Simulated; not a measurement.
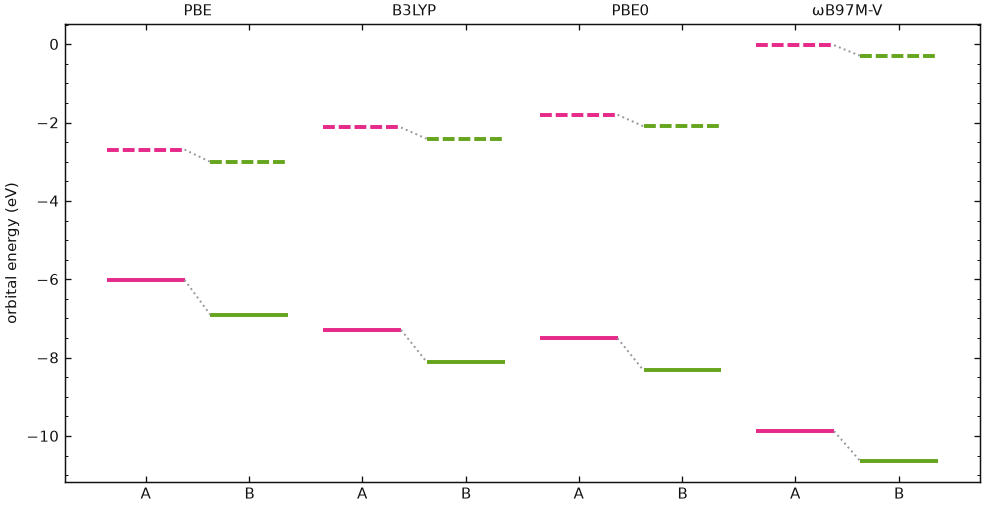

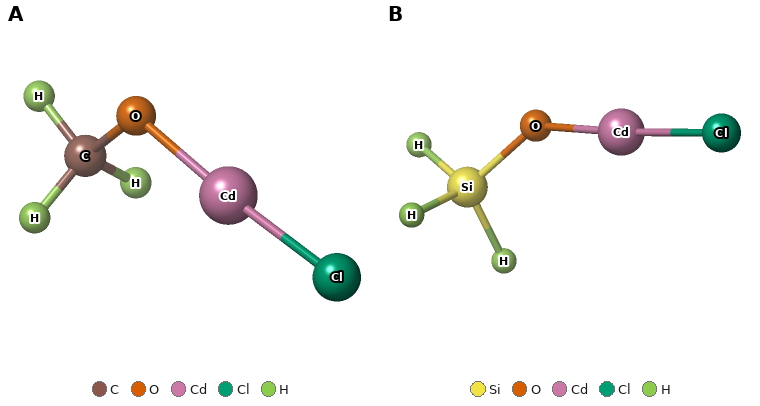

One change: A, CH₃CdClO (SMILES C[O][Cd][Cl]), becomes B, CdSiH₃OCl (SMILES [SiH3][O][Cd][Cl]). CH₃ on O is replaced by SiH₃. HOMO (solid) and LUMO (dashed) computed in def2-TZVPP at PBE0-D4/def2-TZVP geometries, both minima by their frequencies, gas phase.

What does the change do to HOMO and LUMO?

PBE: the HOMO falls by 0.90 eV, the LUMO falls by 0.32 eV, and the separation goes from 3.32 to 3.90 eV. B3LYP: the HOMO falls by 0.83 eV, the LUMO falls by 0.29 eV, and the separation goes from 5.16 to 5.70 eV. PBE0: the HOMO falls by 0.82 eV, the LUMO falls by 0.30 eV, and the separation goes from 5.70 to 6.23 eV. ωB97M-V: the HOMO falls by 0.76 eV, the LUMO falls by 0.27 eV, and the separation goes from 9.85 to 10.34 eV.

Do the functionals agree on the effect?

They agree on the direction for both levels; the HOMO shift lies between −0.90 and −0.76 eV and the LUMO shift between −0.32 and −0.27 eV, while the separations themselves differ by up to 6.5 eV between functionals.

Caveats: core potentials past krypton; one conformer of each flexible molecule.
